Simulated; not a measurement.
**Ligand exchange: C2H7ClSi2 + NaOH → C2H8OSi2 + NaCl**

Species: C2H7ClSi2 `C=C[SiH2][SiH2]Cl`, singlet; NaOH `[OH][Na]`, singlet; C2H8OSi2 `C=C[SiH2][SiH2]O`, singlet; NaCl, singlet. The partners trade Cl for OH: Si–Cl and Na–OH bonds give way to Si–OH and Na–Cl.

Shapes, held fixed at every level: PBE0-D4/def2-TZVP. Flexible molecules stand in one conformer, not always the lowest. Programs: an electronic-structure code. The zero-point and thermal change to 298 K, harmonic and unscaled (PBE0-D4/def2-TZVP), is +3.2 kJ/mol.

| level | kind | ΔH(298 K) (kJ/mol) | less CCSD(T)/def2-TZVPP |
| --- | --- | --- | --- |
| BHLYP-D4/def2-TZVPP | global hybrid | -143.1 | -9.6 |
| PBE0-D4/def2-TZVPP | global hybrid | -132.5 | +1.0 |
| wB97X-V/def2-TZVPP | range-separated hybrid | -134.0 | -0.5 |
| MP2/def2-TZVPP | perturbation theory | -127.6 | +5.9 |
| CCSD(T)/def2-SVP | coupled cluster or CI | -130.1 | +3.4 |
| CCSD/def2-SVP | coupled cluster or CI | -132.4 | +1.1 |
| CCSD/def2-TZVPP | coupled cluster or CI | -137.0 | -3.5 |
| CCSD(T)/def2-TZVPP | coupled cluster or CI | -133.5 | 0.0 |

The highest level, CCSD(T)/def2-TZVPP, gives ΔH(298 K) = -133.5 kJ/mol; the levels span -143.1 to -127.6. The column of differences is taken from that level and isn't an error. No measured value is set beside it here. Correlated rows may include outer-core shells of Na, which these sets cover unevenly.

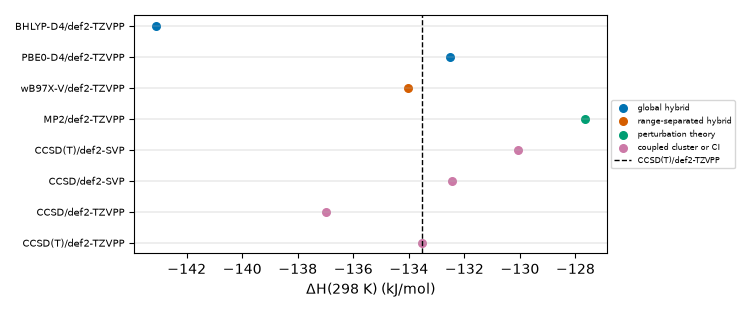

The values of the table, level by level.

Cost: 24 timed runs behind this (inputs of 2 to 13 atoms) took 0.15 s to 3.5 min of wall time each (median 3.7 s), on 2 to 4 threads of various AMD EPYC, Arm Neoverse and Intel Xeon processors (where recorded). For example: BHLYP-D4/def2-TZVPP single point (4 runs), 0.45 to 4.4 s each; PBE0-D4/def2-TZVP vibrational analysis (4 runs), 4.3 s to 3.5 min each. This isn't a like-for-like benchmark. Some hosts were shared with other jobs. The program was a development build.
